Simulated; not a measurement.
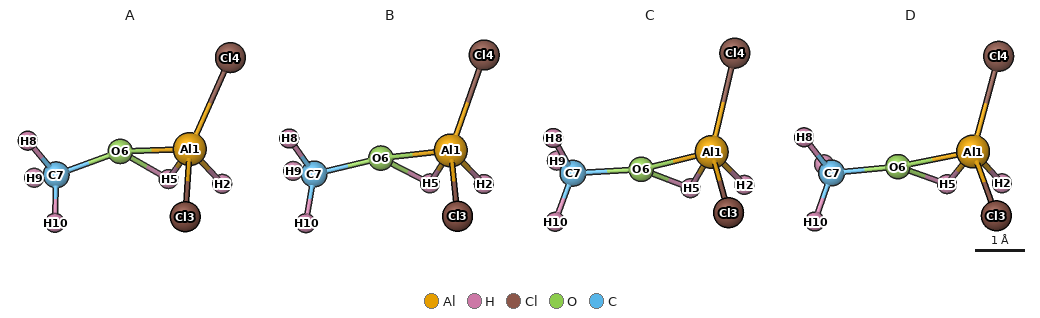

4 geometries from one constrained relaxation of CH$_{5}$AlCl$_{2}$O, in shuffled order. Style: ball-and-stick. Shown at a tilt.

The reaction that was planned forms Al1–O6, H2–H5 and breaks Al1–H2, H5–O6 (atoms numbered from 1 in input order).

Theory: RKS PBE0-D4/def2-SVP. Settings: held fixed: the distance between atoms 1 (Al) and 6 (O), the distance between atoms 2 (H) and 5 (H), the distance between atoms 1 (Al) and 2 (H), the distance between atoms 5 (H) and 6 (O), counting from 1; force threshold 0.04 eV/Å; at most 150 steps.

Q: Put them in the order of the run, from the start to the converged end.

A: D, C, B, A. They are steps 0, 3, 7, 14, at +4.55 kcal/mol, +0.92 kcal/mol, +0.39 kcal/mol relative to the last. Over 14 geometry steps the energy falls by 4.55 kcal/mol. Largest force component left free by the constraints: 1.2 eV/Å at the start, 0.0098 eV/Å at the end. The largest move after the best rigid fit is that of Cl3, 0.64 Å. By element the largest moves are Cl 0.64 Å, H 0.50 Å, O 0.48 Å, Al 0.14 Å, C 0.12 Å. Some distances before and after: Al1–Cl3 2.036 → 2.106 Å, Al1–H5 1.734 → 1.803 Å, Al1–Cl4 2.036 → 2.097 Å, C7–H10 1.092 → 1.102 Å. Among the angles between lasting bonds that change: Al1–O6–C7 165.6° → 136.8°, Cl4–Al1–H5 118.5° → 124.3°, Cl3–Al1–Cl4 123.4° → 119.1°. Cost: 24 s on 8 threads of Arm Neoverse V1, with other jobs on the host.
